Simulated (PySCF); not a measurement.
**NMR shielding calculation of C6H8FNO2**

The run: NMR shielding calculation of C6H8FNO2, SMILES COc1cc(F)c(OC)[nH]1. Method and program: GIAO PBE0/pcSseg-1 NMR shielding, non-relativistic, gas phase (PySCF 2.14.0).

The geometry comes from this level: GFN2-xTB. Figures and captions count atoms from 1; the log counts them from 0 in places.

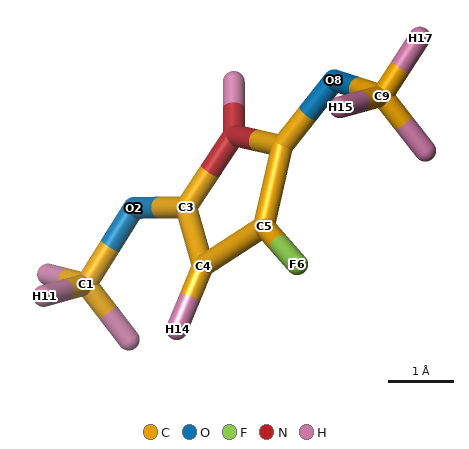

**Figure 1.** The structure as given in the input (stick view, seen at a tilt; atoms are numbered from 1 in the order of the input). Bond lengths as drawn: C–C 1.37 to 1.42 Å, C–F 1.35 Å, C–H 1.07 to 1.09 Å, C–N 1.36 to 1.37 Å, C–O 1.36 to 1.41 Å and H–N 1.01 Å.

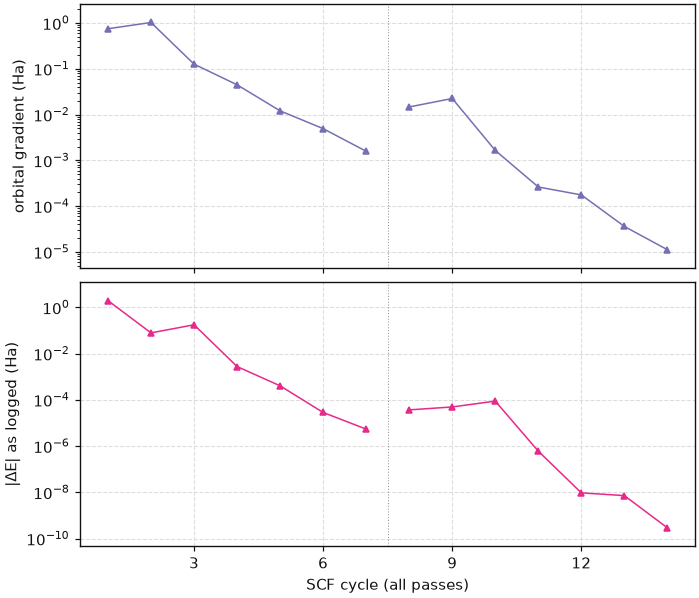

**Figure 2.** Convergence of the self-consistent field: orbital gradient and size of the energy change against the SCF cycle. The dotted line marks the change from a coarse to the final integration grid. The first 7 cycles use a coarse grid, the final grid takes over at cycle 8, and the field converges after 14 cycles in all.

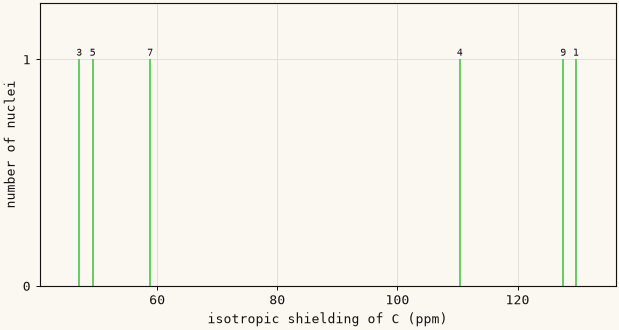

**Figure 3.** Isotropic shieldings of the carbon nuclei in this fixed geometry, labelled by atom number; shielding grows to the right, so chemical shift grows to the left. The least shielded is C3 (47.0 ppm), the most shielded C1 (129.7 ppm).

These pictures come from the run below.

## Input
```
{"job": {"xc": "PBE0", "basis": "pcSseg-1", "kind": "nmr", "pop": false}, "charge": 0, "multiplicity": 1}
C      3.417480    -0.369627    -0.423774
O      2.378348    -1.166557     0.100029
C      1.136625    -0.625090     0.002350
C      0.664829     0.550946    -0.507746
C     -0.740225     0.523103    -0.305509
F     -1.579206     1.517817    -0.677385
C     -1.075185    -0.649409     0.311041
O     -2.232606    -1.218252     0.743674
C     -3.397623    -0.448918     0.524980
N      0.089520    -1.347409     0.495057
H      3.479799     0.589381     0.098983
H      3.272622    -0.187156    -1.492694
H      4.335055    -0.933120    -0.267940
H      1.207299     1.348197    -0.969629
H     -3.342681     0.510040     1.047427
H     -3.556285    -0.264994    -0.541121
H     -4.221236    -1.037963     0.923029
H      0.154711    -2.252280     0.927572
```

The first line tells a small driver script what to run in PySCF; the rest is the geometry in Å.

Launched with:
```bash
OMP_NUM_THREADS=1 python <driver script> task.json out
```

## Log
```
coarse grid: 15800 points
cycle   1  E = -537.6070261857  dE =  1.955e+00  |g| = 7.487e-01  |ddm| = 3.950e+00
cycle   2  E = -537.5284222958  dE =  7.860e-02  |g| = 1.025e+00  |ddm| = 1.407e+00
cycle   3  E = -537.7046068868  dE = -1.762e-01  |g| = 1.263e-01  |ddm| = 8.667e-01
cycle   4  E = -537.7073527612  dE = -2.746e-03  |g| = 4.468e-02  |ddm| = 1.128e-01
cycle   5  E = -537.7077566444  dE = -4.039e-04  |g| = 1.207e-02  |ddm| = 3.911e-02
cycle   6  E = -537.7077849803  dE = -2.834e-05  |g| = 4.929e-03  |ddm| = 1.454e-02
cycle   7  E = -537.7077903769  dE = -5.397e-06  |g| = 1.579e-03  |ddm| = 5.368e-03
final grid: 155240 points
cycle   8  E = -537.7920204274  dE = -3.670e-05  |g| = 1.467e-02  |ddm| = 3.270e-02
cycle   9  E = -537.7919713476  dE =  4.908e-05  |g| = 2.244e-02  |ddm| = 2.300e-02
cycle  10  E = -537.7920590914  dE = -8.774e-05  |g| = 1.645e-03  |ddm| = 1.498e-02
cycle  11  E = -537.7920596909  dE = -5.995e-07  |g| = 2.619e-04  |ddm| = 1.579e-03
cycle  12  E = -537.7920597004  dE = -9.431e-09  |g| = 1.760e-04  |ddm| = 3.950e-04
cycle  13  E = -537.7920597075  dE = -7.177e-09  |g| = 3.611e-05  |ddm| = 1.771e-04
cycle  14  E = -537.7920597078  dE = -2.883e-10  |g| = 1.117e-05  |ddm| = 3.963e-05
converged SCF energy = -537.7920597078

GIAO shielding tensors (ppm)
atom      isotropic    diamagn.    paramagn.     s11        s22        s33       span
  0 C      129.710     243.715    -114.005     99.969    105.757    183.405     83.436
  1 O      258.851     396.611    -137.759    164.073    293.559    318.922    154.848
  2 C       47.007     251.704    -204.697    -11.961     56.520     96.464    108.425
  3 C      110.382     260.581    -150.199     70.043     97.939    163.164     93.121
  4 C       49.252     253.742    -204.490     21.653     49.123     76.980     55.327
  5 F      377.828     474.511     -96.683    345.905    360.534    427.044     81.139
  6 C       58.827     253.402    -194.574     10.095     68.962     97.424     87.330
  7 O      263.158     396.068    -132.910    171.840    289.891    327.743    155.904
  8 C      127.609     242.959    -115.350    100.126    101.925    180.776     80.650
  9 N      131.420     333.542    -202.122     87.238    153.373    153.649     66.412
 10 H       28.013      28.776      -0.763     24.800     25.496     33.743      8.943
 11 H       28.008      28.430      -0.422     24.794     25.478     33.751      8.958
 12 H       27.627      26.533       1.095     23.173     25.703     34.006     10.833
 13 H       26.704      33.713      -7.009     23.067     27.943     29.101      6.034
 14 H       27.478      28.736      -1.259     23.807     25.899     32.727      8.920
 15 H       27.478      28.413      -0.935     23.811     25.896     32.728      8.918
 16 H       27.727      26.596       1.131     23.449     25.789     33.944     10.495
 17 H       25.384      33.960      -8.576     19.033     25.648     31.471     12.438
```

## Key numbers

```json
{"quantity": "outcome", "value": "converged"}
{"quantity": "total energy", "value": "−537.792060 hartree"}
{"quantity": "HOMO", "value": "−5.16 eV"}
{"quantity": "LUMO", "value": "1.66 eV"}
{"quantity": "dipole moment", "value": "1.27 D"}
{"quantity": "isotropic shielding, C", "value": "47.0 to 129.7 ppm"}
{"quantity": "isotropic shielding, O", "value": "258.9 to 263.2 ppm"}
{"quantity": "isotropic shielding, F", "value": "377.8 ppm"}
{"quantity": "isotropic shielding, N", "value": "131.4 ppm"}
{"quantity": "isotropic shielding, H", "value": "25.4 to 28.0 ppm"}
{"quantity": "hardware", "value": "1 CPU thread, shared host"}
{"quantity": "wall time", "value": "31 s"}
{"quantity": "peak memory", "value": "1 GiB"}
```

Hardware: one thread of Arm Neoverse V1. The machine was shared with other jobs.
